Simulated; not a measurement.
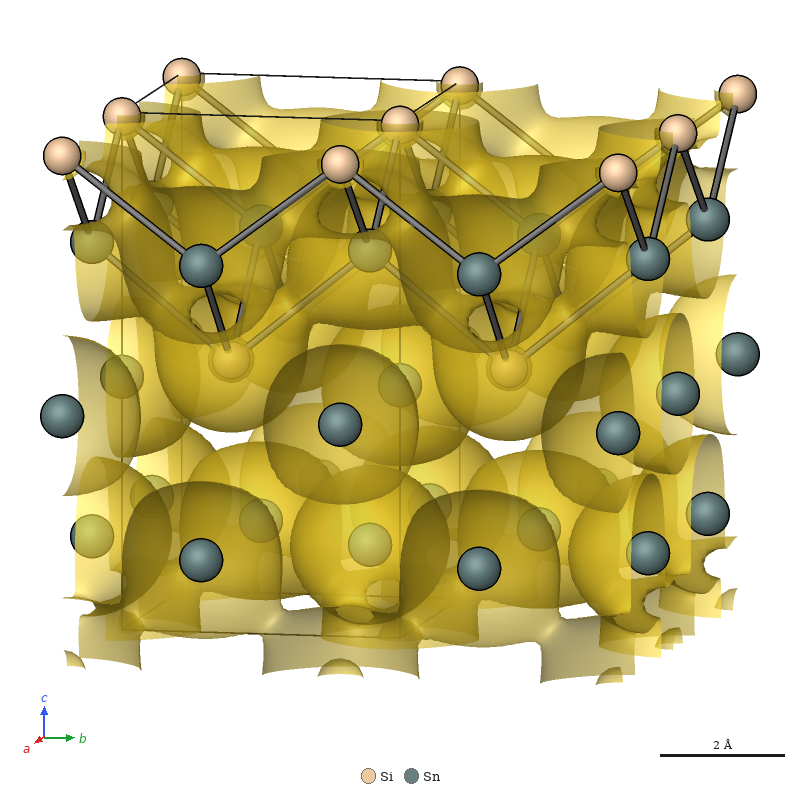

Figure 1: Si$_{2}$Sn$_{5}$. Isosurface of the valence charge density (pseudo) at 0.2 e/Å³ (yellow), seen slightly off an axis. Sticks mark near contacts.

Space group P4mm; a generated structure, not necessarily the stable one.

Level of theory: DFT PBE, scalar-relativistic, plane waves, PAW.

The density is the valence pseudo-density of a PAW calculation; it isn't the true density close to the nuclei.

Question: How is the density connected at this value?

Answer: At this value the density is joined into sheets; it holds about 85 % of the electrons treated as valence (semicore included). It bridges the sampled Si–Sn (2.89 Å) and Si–Sn (2.97 Å) contacts, where the density stays above the isovalue. On the grid the lowest density along these lines, outside the cores, is 0.26 e/Å³ (Si–Sn, 2.89 Å) and 0.23 e/Å³ (Si–Sn, 2.97 Å).

Question: Does the calculation give a band gap?

Answer: It is metallic or semimetallic at this level of theory: no gap opens.

Timing: the PBE single point behind this (7 atoms in its input) took 3.2 min of wall time on one thread of Intel Xeon Platinum 8259CL (Skylake/Cascade Lake), with a peak memory of 1 GiB. The host was shared with other jobs. The program was a development build.
